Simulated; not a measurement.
```yaml
crystal:
  lattice:
    - [3.23322, 0.00000, 0.00000]
    - [0.00000, 3.23322, 0.00000]
    - [0.00000, 0.00000, 3.23322]
  atoms:
    - { symbol: Re, position: [0.00000, 0.00000, 0.00000] }
    - { symbol: C, position: [0.00000, 0.50000, 0.50000] }
    - { symbol: C, position: [0.50000, 0.00000, 0.50000] }
    - { symbol: C, position: [0.50000, 0.50000, 0.00000] }
```

Space group Pm-3m; started from the Cu3Au (L1_2)_221 prototype, which need not be the ambient phase; computed without spin polarisation.

All numbers below come from DFT PBE, scalar-relativistic, plane waves, PAW.

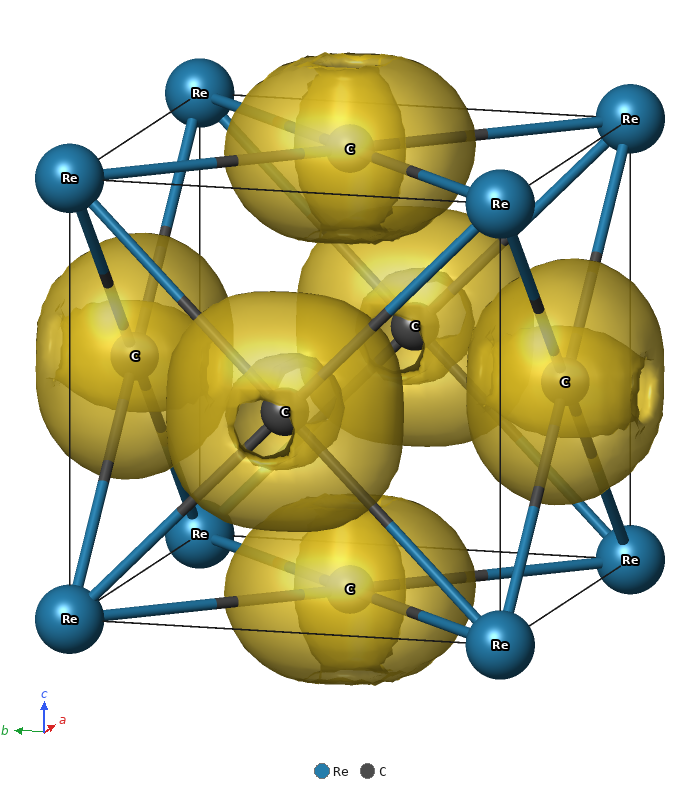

ReC3. Isosurface of the electron localisation function at 0.65 (yellow), seen at an oblique angle. Core shells and regions of very low density are left out. Sticks mark near contacts.

### Where are the electrons localised?

The ELF exceeds this value in three regions wrapped around C (the valence shell of each), counted in one cell of 4 atoms. Any copies at cell faces, edges or corners count once.

Values along some short contacts:
Re–C (2.29 Å): the ELF peaks at about 0.85 in the valence shell of C, 0.7 Å from its nucleus, and is about 0.30 at the midpoint.

Time and hardware: the PBE cell relaxation behind this (4 atoms in its input) took 9.6 s of wall time on one thread of Intel Xeon 6975P-C (Granite Rapids), with a peak memory of 0.39 GiB. Command: `dft run input.yaml --threads 1 --pin off --max-ram 2560MiB --backend cpu --events-out ev --progress --plain --runs-dir out`. The host was shared, and the program was a development build.
